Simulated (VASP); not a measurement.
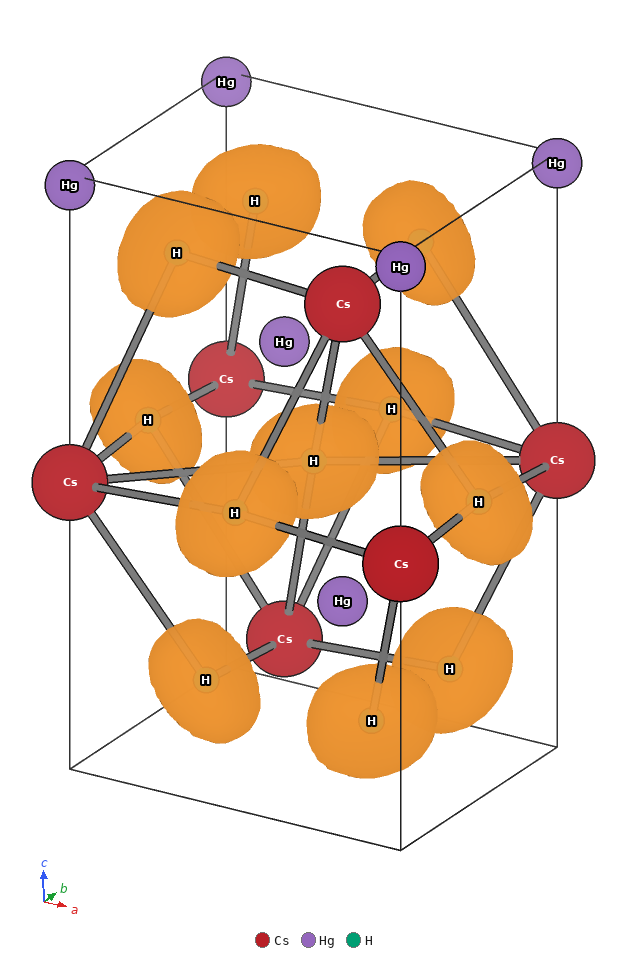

Figure 1: CsHgH$_{3}$. Isosurface of the ELF at 0.9 (orange), seen slightly off an axis. Core shells and regions of very low density are left out. Sticks mark near contacts.

Space group R3m; a generated structure, not necessarily the stable one; computed pressure about −6 GPa in this cell.

The calculation used Kohn-Sham DFT of a periodic cell, PBE, VASP PAW PBE potentials, recommended in VASP.

> Identify the bonds, lone pairs and shells in this picture.

The ELF exceeds this value in nine regions around hydrogen nuclei, counted in one cell of 15 atoms. Any copies at cell faces, edges or corners count once.

Values along some short contacts:
Hg–H (2.34 Å): the ELF climbs to about 1 towards the hydrogen. Cs–H (3.30 Å): the ELF climbs to about 1 towards the hydrogen.

The PBE single point behind this (5 atoms in its input) took 30 s of wall time on one MPI rank of Intel Xeon Platinum 8559C (Emerald Rapids). Launch command: `mpirun -np 1 vasp_std > vasp.out`. The host was shared, so the time is rough.
